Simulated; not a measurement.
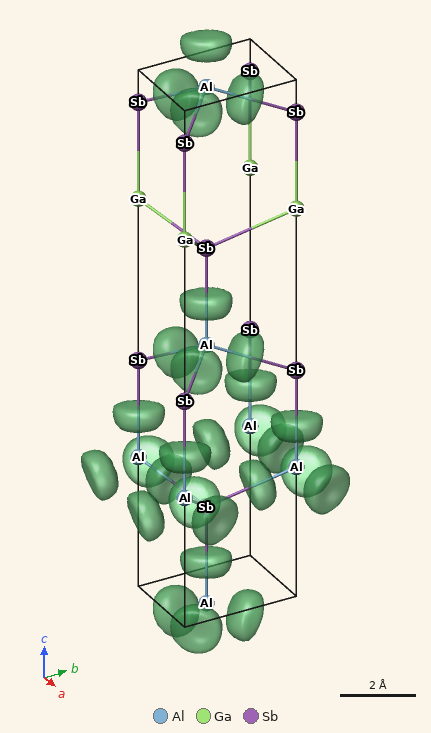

Figure. Al₃GaSb₄. Isosurface of the ELF at 0.75 (green), seen slightly off an axis. Only the valence region is drawn (cores and ρ < 0.01 e/Å³ removed). Sticks mark near contacts.

Space group P3m1; a structure generated by program, which may or may not match a known phase.

Method: DFT PBE, spin-orbit coupling, plane waves, PAW.

Core electrons are frozen (PAW), and the valence fields are smoothed inside the atomic spheres.

Question: Where are the electrons localised?

Answer: The ELF exceeds this value in twelve regions between bonded Al–Sb atoms (shared pairs), counted in one cell of 8 atoms. Regions shared between cells count once.

Values along some short contacts:
Al–Sb (2.69 Å): the ELF is about 0.85 at the midpoint. Ga–Sb (2.69 Å): the ELF peaks at about 0.70 between the atoms.

Timing: the PBE single point with spin-orbit coupling behind this (8 atoms in its input) took 2.4 min of wall time on 4 threads of Intel Xeon 6975P-C (Granite Rapids), with a peak memory of 4.1 GiB. The host was shared, so the time is rough. The program was a development build.
